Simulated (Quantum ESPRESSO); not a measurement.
# Band gap under strain: 1T-HfTe₂ monolayer

Runs of 1T-HfTe₂ monolayer, by PBE in Quantum ESPRESSO; each point is a run of its own. Spin–orbit coupling is left out.

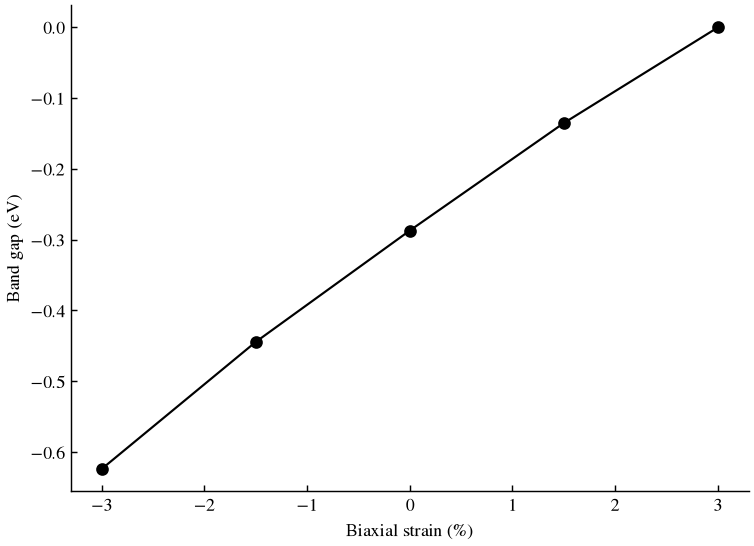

The gap is −0.29 eV in the starting cell, from which the strain counts, −0.62 eV at −3 % and 0.00 eV at +3 %. The gaps are taken between the mesh's k-points, so a finer mesh can make them a little smaller.

Unless a measurement is named, the values are calculated.

The run (Quantum ESPRESSO, whole script of 5 runs, PBE, HfTe2, k-mesh 12×12×1, cutoff 68 Ry) took 9.7 min on 4 MPI ranks of Arm Neoverse V2, shared host.

[This study's Quantum ESPRESSO runs used version 7.5.]
